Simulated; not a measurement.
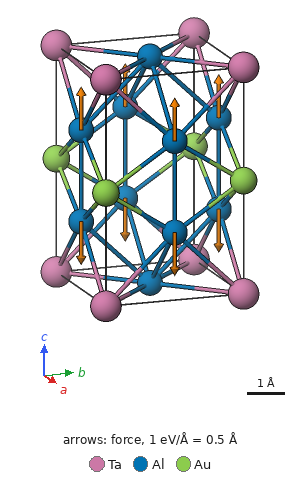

Starting geometry of solid TaAl₅Au (a generated structure, set up in P4/mmm) (coarse preliminary run) with the computed forces as orange arrows. Style: ball-and-stick. Shown: the cell of the calculation, slightly off an axis.

Level of theory: DFT PBE, scalar-relativistic, plane waves, PAW. (plane-wave cutoff 420 eV; k-point mesh 4 × 4 × 4; occupations gaussian; smearing width 0.1 eV; no spin polarisation; cell and atoms relaxed; force threshold 0.04 eV/Å; at most 70 steps)

**What follows when this structure is relaxed?**

It isn't relaxed: the largest force vector, on Al atoms, is 2.47 eV/Å. The atoms end up moving mostly along the starting forces (cosine between the two patterns 1.00). The largest moves relative to the cell, 0.18 Å, are those of Al atoms. Au and Ta stay in place. The volume changes by +18.5 %, with a = b 4.000 → 4.235 Å (+5.9 %), c 6.396 → 6.763 Å (+5.7 %). Among the contacts that change: Al–Al 2.584 → 3.085 Å, Al–Au 2.381 → 2.620 Å, Al–Ta 2.828 → 2.995 Å, Al–Ta 2.763 → 2.805 Å. Bond angles that change, for instance: Au–Al–Au 114.3° → 107.9°, Ta–Al–Au 169.2° → 175.1°, Ta–Al–Ta 92.8° → 98.0°. The space group stays P4/mmm (No. 123). After 4 accepted moves (6 points after the start) the energy has fallen by 304 meV per atom. The largest force component goes from 2.5 to 0.00083 eV/Å. The pressure goes from 29.38 to 0.02 GPa. The SCF was repeated twice at an unchanged geometry on a basis and grid sized afresh for the cell, which shifted the energy by 2.4 meV per atom at most.

Limits of the set-up: the k-point mesh may be coarse for a cell with partly filled bands.

Timing: the PBE cell relaxation behind this (7 atoms in its input) took 24 s (wall time) on one thread of Arm Neoverse V2, with a peak memory of 0.4 GiB. The command was `dft run input.yaml --threads 1 --pin off --max-ram 2048MiB --backend cpu --events-out ev --progress --plain --runs-dir out`. The host was shared with other jobs. The program was a development build.
